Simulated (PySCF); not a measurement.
NMR shielding calculation, with input and output: C$_{4}$H$_{8}$O$_{2}$

System: C$_{4}$H$_{8}$O$_{2}$.
Method: GIAO PBE0/pcSseg-1 NMR shielding, non-relativistic, gas phase (PySCF 2.14.0).

The geometry comes from this level: PBE0-D3(BJ)/def2-SVP. Figures and captions count atoms from 1; the log counts them from 0 in places.

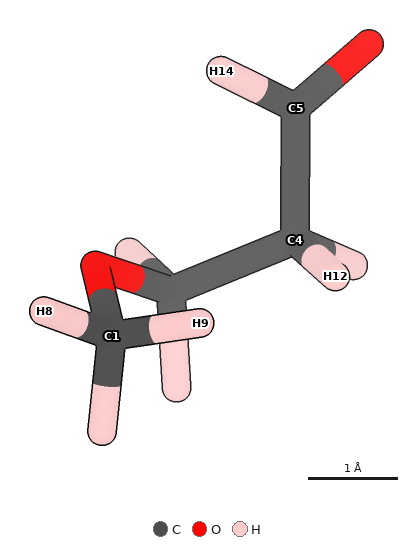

**Figure 1.** The structure (stick view, seen at a tilt; atoms are numbered from 1 in the order of the input). Bond lengths as drawn: C–C 1.51 to 1.53 Å, C–H 1.10 to 1.12 Å and C–O 1.20 to 1.40 Å.

## Summary

| quantity | value |
| --- | --- |
| outcome | converged |
| total energy | −307.270174 hartree |
| HOMO | −7.19 eV |
| LUMO | −0.66 eV |
| dipole moment | 3.42 D |
| isotropic shielding, C | −21.2 to 144.1 ppm |
| isotropic shielding, O | −388.8 to 323.4 ppm |
| isotropic shielding, H | 21.4 to 29.7 ppm |
| hardware | 1 CPU thread, shared host |
| wall time | 11 s |
| peak memory | 0.69 GiB |

## Input file
```
{"job": {"xc": "PBE0", "basis": "pcSseg-1", "kind": "nmr", "pop": false}, "charge": 0, "multiplicity": 1}
C      1.872984     0.553050    -0.108290
O      1.141382    -0.471646     0.493099
C      0.044077    -0.922907    -0.249316
C     -1.167356     0.003164    -0.160746
C     -1.674003     0.172889     1.246759
O     -2.836446     0.236845     1.546366
H      2.247236     0.256455    -1.108451
H      2.735857     0.768231     0.537418
H      1.292876     1.489411    -0.226297
H      0.320684    -1.069823    -1.312417
H     -0.216360    -1.913814     0.155730
H     -0.895957     1.008373    -0.533198
H     -1.995245    -0.354803    -0.791864
H     -0.870407     0.244101     2.024110
```

The first line tells a small driver script what to run in PySCF; the rest is the geometry in Å.

Command:
```bash
OMP_NUM_THREADS=1 python <driver script> task.json out
```

## The program's output
```
coarse grid: 11480 points
cycle   1  E = -307.0644694454  dE =  7.392e-01  |g| = 8.733e-01  |ddm| = 3.111e+00
cycle   2  E = -306.6713048243  dE =  3.932e-01  |g| = 1.678e+00  |ddm| = 2.121e+00
cycle   3  E = -307.2054735726  dE = -5.342e-01  |g| = 1.821e-01  |ddm| = 1.595e+00
cycle   4  E = -307.2112012753  dE = -5.728e-03  |g| = 8.784e-02  |ddm| = 1.951e-01
cycle   5  E = -307.2125087853  dE = -1.308e-03  |g| = 1.944e-02  |ddm| = 6.584e-02
cycle   6  E = -307.2125808793  dE = -7.209e-05  |g| = 5.547e-03  |ddm| = 1.606e-02
cycle   7  E = -307.2125867366  dE = -5.857e-06  |g| = 1.122e-03  |ddm| = 4.201e-03
final grid: 110224 points
cycle   8  E = -307.2701308356  dE = -1.420e-05  |g| = 1.527e-02  |ddm| = 2.423e-02
cycle   9  E = -307.2700337818  dE =  9.705e-05  |g| = 2.757e-02  |ddm| = 2.604e-02
cycle  10  E = -307.2701727590  dE = -1.390e-04  |g| = 3.016e-03  |ddm| = 1.828e-02
cycle  11  E = -307.2701744611  dE = -1.702e-06  |g| = 3.695e-04  |ddm| = 1.893e-03
cycle  12  E = -307.2701744825  dE = -2.140e-08  |g| = 1.543e-04  |ddm| = 4.169e-04
cycle  13  E = -307.2701744875  dE = -4.967e-09  |g| = 2.176e-05  |ddm| = 1.475e-04
cycle  14  E = -307.2701744876  dE = -1.022e-10  |g| = 5.817e-06  |ddm| = 2.722e-05
```

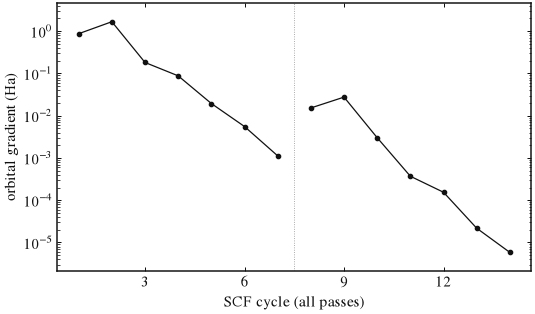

**Figure 2.** Convergence of the self-consistent field: orbital gradient against the SCF cycle. The dotted line marks the change from a coarse to the final integration grid. The first 7 cycles use a coarse grid, the final grid takes over at cycle 8, and the field converges after 14 cycles in all.

```
converged SCF energy = -307.2701744876

GIAO shielding tensors (ppm)
atom      isotropic    diamagn.    paramagn.     s11        s22        s33       span
  0 C      128.298     245.112    -116.814     90.330    112.705    181.858     91.528
  1 O      323.361     394.998     -71.636    293.155    316.344    360.585     67.431
  2 C      116.233     245.273    -129.040     84.478     95.242    168.979     84.501
  3 C      144.066     251.878    -107.812    123.076    128.786    180.336     57.259
  4 C      -21.166     249.467    -270.633   -114.046    -47.334     97.881    211.927
  5 O     -388.769     394.268    -783.036  -1058.901   -467.608    360.203   1419.104
  6 H       28.421      28.863      -0.442     24.828     26.170     34.265      9.437
  7 H       27.516      28.074      -0.558     23.712     25.325     33.512      9.800
  8 H       27.681      30.293      -2.612     23.694     26.112     33.237      9.543
  9 H       27.963      30.552      -2.589     23.282     28.064     32.543      9.261
 10 H       27.213      29.730      -2.517     22.397     26.791     32.450     10.053
 11 H       28.530      31.247      -2.717     24.591     29.482     31.516      6.925
 12 H       29.674      30.610      -0.936     26.317     28.670     34.036      7.719
 13 H       21.351      28.597      -7.245     18.988     19.742     25.325      6.337
```

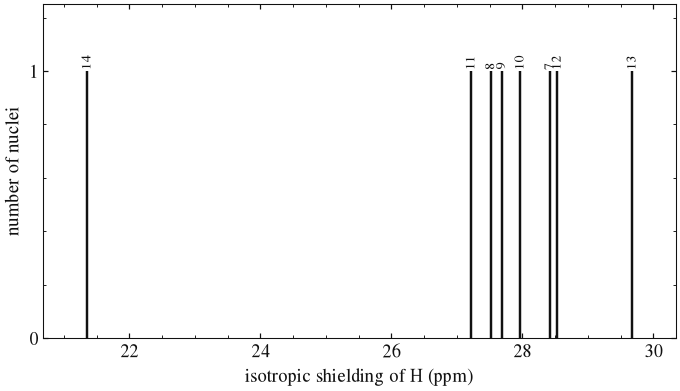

**Figure 3.** Isotropic shieldings of the hydrogen nuclei in this fixed geometry, labelled by atom number; shielding grows to the right, so chemical shift grows to the left. The least shielded is H14 (21.4 ppm), the most shielded H13 (29.7 ppm).

Hardware used: one thread of Arm Neoverse V2. The machine was shared with other jobs.
